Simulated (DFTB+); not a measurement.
C3H6BFSi: geometry relaxation

The run: geometry relaxation of C3H6BFSi, SMILES C[SiH2]C#CBF. Method and program: GFN2-xTB, R-SCC, dispersion built in (DFTB+ 25.1).

The geometry comes from this level: GFN2-xTB.

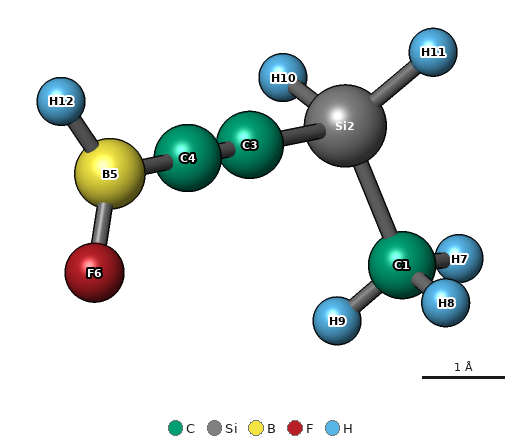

The structure as given in the input (ball-and-stick view, seen at a tilt; atoms are numbered from 1 in the order of the input).

## Input (dftb_in.hsd)
```
Geometry = GenFormat {
  <<< "start.gen"
}
Driver = ConjugateGradient {
  MovedAtoms = 1:-1
  MaxForceComponent = 0.001
  MaxSteps = 100
  AppendGeometries = Yes
}
Hamiltonian = xTB {
  Method = "GFN2-xTB"
}
Analysis {
  PrintForces = Yes
}
Options {
  WriteResultsTag = Yes
}
InputVersion = 25.1
```

## File start.gen
```
12 C
C Si B F H
   1  1      1.092640     -1.337380     -1.514110
   2  2      1.474900     -0.165940     -0.071270
   3  1     -0.132310      0.493590      0.581290
   4  1     -1.188010      0.918170      1.003240
   5  3     -2.498930      1.454370      1.531060
   6  4     -3.632680      1.056980      0.988240
   7  5      2.004280     -1.755700     -1.932430
   8  5      0.465870     -2.165770     -1.194590
   9  5      0.569580     -0.820430     -2.314390
  10  5      2.276370      0.978830     -0.521260
  11  5      2.137200     -0.880690      1.026810
  12  5     -2.568910      2.223950      2.417420
```

Run as:
```bash
dftb+ > run.log
```

## The program's output
```
|  DFTB+ development version (commit: a23bfb2)

Reading input file 'dftb_in.hsd'
Parser version: 14

--------------------------------------------------------------------------------
WARNING!
-> This driver is deprecated and will be removed in future versions.
Please use the GeometryOptimisation driver instead.
Path: dftbplusinput/Driver/ConjugateGradient
Line: 4-9 (File: dftb_in.hsd)

Processed input in HSD format written to 'dftb_pin.hsd'

Starting initialization...
--------------------------------------------------------------------------------
OpenMP threads:              1
Chosen random seed:          261193942
Current stacksize:           unlimited
Mode:                        Conjugate gradient relaxation
Self consistent charges:     Yes
SCC-tolerance:                 0.100000E-04
Max. scc iterations:                    100
Shell resolved Hubbard:      Yes
Spin polarisation:           No
Nr. of up electrons:            16.000000
Nr. of down electrons:          16.000000
Periodic boundaries:         No
Electronic solver:           Relatively robust
Mixer:                       Broyden mixer
Mixing parameter:                  0.200000
Nr. of chrg. vec. in memory:            100
Max. SCC-cycles:                        100
Nr. of moved atoms:                      12
Max. nr. of geometry steps:             100
Force tolerance:               0.100000E-02
tblite library version:      0.3.0
-> parametrization:          GFN2-xTB
-> repulsion:                Yes
-> dispersion:               Yes
-> halogen bonding:          No
-> electrostatics:           Yes
   -> isotropic:             Yes
   -> anisotropic:           Yes
   -> third-order:           Yes
Electronic temperature:              0.950045E-03 H      0.258520E-01 eV
Initial charges:             Set automatically (system chrg:   0.000E+00)
Included shells:             C:  s, p
                            Si:  s, p, d
                             B:  s, p
                             F:  s, p
                             H:  s
Extra options:
                             Mulliken analysis
Force type                   original

--------------------------------------------------------------------------------

***  Geometry step: 0

 iSCC Total electronic   Diff electronic      SCC error
    1   -0.17157174E+02    0.00000000E+00    0.14264262E+01
    2   -0.17352461E+02   -0.17157174E+02    0.10434930E+01
    3   -0.17378616E+02   -0.19528720E+00    0.59103417E+00
    4   -0.17384958E+02   -0.26154889E-01    0.26795800E+00
    5   -0.17389540E+02   -0.63417071E-02    0.83328039E-01
    6   -0.17390451E+02   -0.45820224E-02    0.52196614E-01
    7   -0.17390555E+02   -0.91117216E-03    0.41574931E-01
    8   -0.17390516E+02   -0.10435845E-03    0.16767003E-01
    9   -0.17390816E+02    0.38916348E-04    0.14866153E-01
   10   -0.17390807E+02   -0.29988325E-03    0.55617039E-02
   11   -0.17390782E+02    0.96687127E-05    0.16334277E-02
   12   -0.17390782E+02    0.24411054E-04    0.69620533E-03
   13   -0.17390787E+02   -0.24104495E-06    0.39987691E-03
   14   -0.17390785E+02   -0.47163222E-05    0.29176622E-03
   15   -0.17390782E+02    0.17029197E-05    0.47544884E-04
   16   -0.17390781E+02    0.32646202E-05    0.16053809E-04
   17   -0.17390781E+02    0.79009214E-06    0.75259071E-05

Total Energy:                      -17.1507207152 H         -466.6949 eV
Extrapolated to 0K:                -17.1507207152 H         -466.6949 eV
Total Mermin free energy:          -17.1507207152 H         -466.6949 eV
Force related energy:              -17.1507207152 H         -466.6949 eV

Maximal force component:             0.514525E-03
Averaged force norm:                 0.195076E-03

Geometry converged

--------------------------------------------------------------------------------
--------------------------------------------------------------------------------
SCC                                    +       0.01 ( 76.6%)       0.02 ( 91.7%)
--------------------------------------------------------------------------------
Missing                                +       0.00 ( 23.4%)       0.00 (  8.3%)
Total                                  =       0.01 (100.0%)       0.02 (100.0%)
--------------------------------------------------------------------------------
```

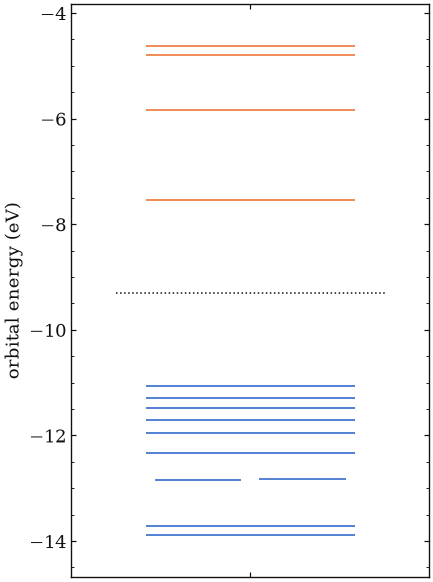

Orbital energies near the frontier; the dotted line parts filled from empty levels, and levels within 0.02 eV of each other stand side by side. Highest filled −11.07 eV, lowest empty −7.53 eV, 3.54 eV apart.

## Results in brief

| quantity | value |
| --- | --- |
| outcome | converged |
| Mermin free energy | −17.150721 hartree |
| basis functions | 35 |
| largest force | 0.027 eV/Å |
| HOMO | −11.07 eV |
| LUMO | −7.53 eV |
| dipole moment | 1.95 D |
| hardware | 1 thread of AMD EPYC (Zen 5), 32 GiB of memory available, shared host |
| peak memory | 0.072 GiB |

## Remarks

Settings noted for this run: optimiser.

Cost: the DFTB+ run behind this (12 atoms in its input) needed 0.06 s of wall time on one thread of AMD EPYC 9R45 (Zen 5). The machine was shared with other jobs.
